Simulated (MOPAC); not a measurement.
# CH5GeNO (SMILES O=C[NH][GeH3]): PM6-D3

Aim: the vertical ionisation energy of CH5GeNO at PM6-D3, from 2 runs. 

The results are computed with MOPAC 23.2.5.

9 further runs of the same task are left out: 9 set aside as unsound or not needed.

## (1) The system as given

CH5GeNO has 9 atoms, charge 0, and is taken as a singlet. SMILES: `O=C[NH][GeH3]`. Geometry: optimised at PM6-D3. This is one conformer, not always the lowest.

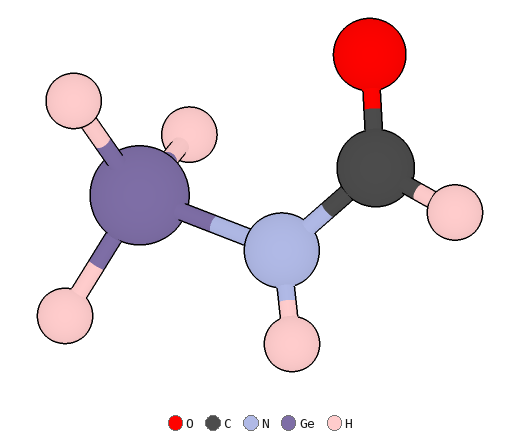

The structure, seen from a chosen angle (oxygen red, carbon dark grey, nitrogen light blue, germanium purple, hydrogen pink).

## (2) The harmonic vibrations at PM6-D3

The input, ch5geno.mop:

```
FORCE THERMO PM6-D3 THREADS=1 AUX(PRECISION=6)
job CH5GeNO

O      0.559946 +1     0.443422 +1    -1.913611 +1
C      1.154129 +1     0.602569 +1    -0.858203 +1
N      0.593678 +1     0.225630 +1     0.356005 +1
Ge    -1.098846 +1    -0.548517 +1     0.476771 +1
H      2.161424 +1     1.049474 +1    -0.794148 +1
H      1.136063 +1     0.382231 +1     1.202506 +1
H     -1.027661 +1    -1.834324 +1    -0.332756 +1
H     -2.064032 +1     0.464162 +1    -0.120489 +1
H     -1.282338 +1    -0.769314 +1     1.967193 +1
```

Run with:

```
$ mopac ch5geno.mop
```

ch5geno.out:

```text
MOPAC v23.2.5
PM6-D3 CALCULATION RESULTS
[...]
           Empirical Formula: C H5 N O Ge  =     9 atoms
      MOLECULAR POINT GROUP   :   Cs
[...]
 DIPOLE           X         Y         Z       TOTAL
 POINT-CHG.     2.929     2.171    -0.002     3.647
 HYBRID         0.479    -0.342     0.001     0.589
 SUM            3.408     1.829    -0.001     3.868
          GRADIENT NORM =   0.14193
[...]
          ZERO POINT ENERGY      35.499 KCAL/MOL
[...]
 FREQUENCY            90.09         Ge4 -- H 9         +33.4% (393.7%)      0.0%
[...]
 FREQUENCY           164.62         N 3 -- Ge4         +22.0% (213.1%)      7.4%
[...]
 FREQUENCY          2288.30         Ge4 -- H 9         +59.0% ( 77.7%)     99.9%
[...]
 FREQUENCY          2374.88         Ge4 -- H 9         +41.8% ( 62.6%)     99.8%
[...]
 FREQUENCY          2645.69         C 2 -- H 5         +96.2% ( 99.8%)    100.0%
[...]
 FREQUENCY          2806.20         N 3 -- H 6         +98.3% ( 99.8%)     99.9%
[...]
   TEMP. (K)   PARTITION FUNCTION   H.O.F.    ENTHALPY  HEAT CAPACITY ENTROPY
                                   KCAL/MOL   CAL/MOLE    CAL/K/MOL  CAL/K/MOL
 298.00  VIB.     0.1096D+02                  1910.2298    13.8457    11.1681
         ROT.     0.9723D+05                   888.2803     2.9808    25.8035
         INT.     0.1066D+07                  2798.5101    16.8265    36.9716
         TRA.     0.1265D+28                  1480.4672     4.9680    40.2504
         TOT.                      -28.310    4278.9773    21.7945    77.2221
 200.00  VIB.     0.3937D+01                   793.1721     8.8402     6.6891
         ROT.     0.5346D+05                   596.1613     2.9808    24.6148
[...]
           FORCE CONSTANT IN CARTESIAN COORDINATES (Millidynes/A)
    ATOM   CHEMICAL       X               Y               Z
   NUMBER   SYMBOL  FORCE CONSTANT  FORCE CONSTANT  FORCE CONSTANT
      1       O       12.884000        1.018131        0.359798
      2       C       14.044636        8.276565        2.279619
      3       N        8.175919        8.411690        0.661520
      4      Ge        4.476504        3.830006        4.313094
      5       H        1.757744        3.036007        0.342435
      6       H        4.409754        1.002291        0.126802
      7       H        1.136010        0.260095        2.231371
      8       H        1.135689        0.260069        2.231718
      9       H        1.963859        1.472609        0.243655
[...]
 * JOB ENDED NORMALLY *
[...]
```

Run time: 0.08 s. Hardware: 1 thread of Intel Xeon 6975P-C (Granite Rapids), shared host.

## (3) The doublet cation: the energy at PM6-D3

The input, run.mop:

```
UHF DOUBLET 1SCF DISP CHARGE=1 PM6-D3 THREADS=1 AUX(PRECISION=6)


O      0.559946 1     0.443422 1    -1.913611 1
C      1.154129 1     0.602569 1    -0.858203 1
N      0.593678 1     0.225630 1     0.356005 1
Ge    -1.098846 1    -0.548517 1     0.476771 1
H      2.161424 1     1.049474 1    -0.794148 1
H      1.136063 1     0.382231 1     1.202506 1
H     -1.027661 1    -1.834324 1    -0.332756 1
H     -2.064032 1     0.464162 1    -0.120489 1
H     -1.282338 1    -0.769314 1     1.967193 1
```

Run with:

```
$ mopac run.mop
```

run.out:

```text
MOPAC v23.2.5
PM6-D3 CALCULATION RESULTS
[...]
           Empirical Formula: C H5 N O Ge  =     9 atoms
      MOLECULAR POINT GROUP   :   Cs
[...]
     SCF FIELD WAS ACHIEVED
[...]
                              SUM =        186.04247 KCAL/MOL = FINAL HEAT OF FORMATION
          TOTAL ENERGY            =       -732.11067 EV
          ELECTRONIC ENERGY       =      -2155.66059 EV
          CORE-CORE REPULSION     =       1423.54992 EV
          COSMO AREA              =        115.59 SQUARE ANGSTROMS
          COSMO VOLUME            =        104.49 CUBIC ANGSTROMS
          IONIZATION POTENTIAL    =         16.210521 EV
          ALPHA SOMO LUMO (EV)    =        -16.736 -6.123
          BETA  SOMO LUMO (EV)    =        -16.211 -8.715
          NO. OF ALPHA ELECTRONS  =         12
          NO. OF BETA  ELECTRONS  =         11
          MOLECULAR WEIGHT        =        119.6466         POINT GROUP:  Cs
[...]
                             CARTESIAN COORDINATES
   1    O        0.559946000     0.443422000    -1.913611000
   2    C        1.154129000     0.602569000    -0.858203000
   3    N        0.593678000     0.225630000     0.356005000
   4   Ge       -1.098846000    -0.548517000     0.476771000
   5    H        2.161424000     1.049474000    -0.794148000
   6    H        1.136063000     0.382231000     1.202506000
   7    H       -1.027661000    -1.834324000    -0.332756000
   8    H       -2.064032000     0.464162000    -0.120489000
   9    H       -1.282338000    -0.769314000     1.967193000
           Empirical Formula: C H5 N O Ge  =     9 atoms
      MOLECULAR POINT GROUP   :   Cs
[...]
              NET ATOMIC CHARGES AND DIPOLE CONTRIBUTIONS
  ATOM NO.   TYPE          CHARGE      No. of ELECS.   s-Pop       p-Pop
    1          O          -0.178475        6.1785     1.87461     4.30387
    2          C           0.307372        3.6926     1.13787     2.55476
    3          N          -0.182656        5.1827     1.56398     3.61868
    4         Ge           0.217575        3.7824     1.20541     2.57702
    5          H           0.197583        0.8024     0.80242
    6          H           0.288143        0.7119     0.71186
    7          H           0.127887        0.8721     0.87211
    8          H           0.127679        0.8723     0.87232
    9          H           0.094892        0.9051     0.90511
 DIPOLE           X         Y         Z       TOTAL
 POINT-CHG.     2.693     0.995     2.064     3.536
 HYBRID         0.611     0.253     0.199     0.690
 SUM            3.303     1.248     2.263     4.194
[...]
                    (S**2)  =    0.804172
[...]
 * JOB ENDED NORMALLY *
[...]
```

It took 0.04 s on 1 thread of Intel Xeon 6975P-C (Granite Rapids), shared host.

## (4) Summary of results

At PM6-D3:

| quantity | value |
| --- | --- |
| run 2, PM6-D3: heat of formation | -28.3 kcal/mol |
| run 2, PM6-D3: lowest harmonic wavenumber | 90 cm⁻¹ |
| run 2, PM6-D3: highest harmonic wavenumber | 2806 cm⁻¹ |
| run 2, PM6-D3: zero-point energy | 148.5 kJ/mol |
| doublet cation: total energy | -26.90457 Eh |
| doublet cation: HOMO energy (over α and β) | -16.21 eV |
| doublet cation: LUMO energy (over α and β) | -8.71 eV |
| doublet cation: dispersion energy | -5.66 kJ/mol |
| doublet cation: heat of formation | 186.0 kcal/mol |
| doublet cation: ⟨S²⟩ | 0.804 |
| vertical ionisation energy (to the doublet cation) | 9.295 eV |

The vertical ionisation energy comes to 9.30 eV (214 kcal/mol). All 21 modes (run 2, PM6-D3) are real, so the shape is a minimum at this level.
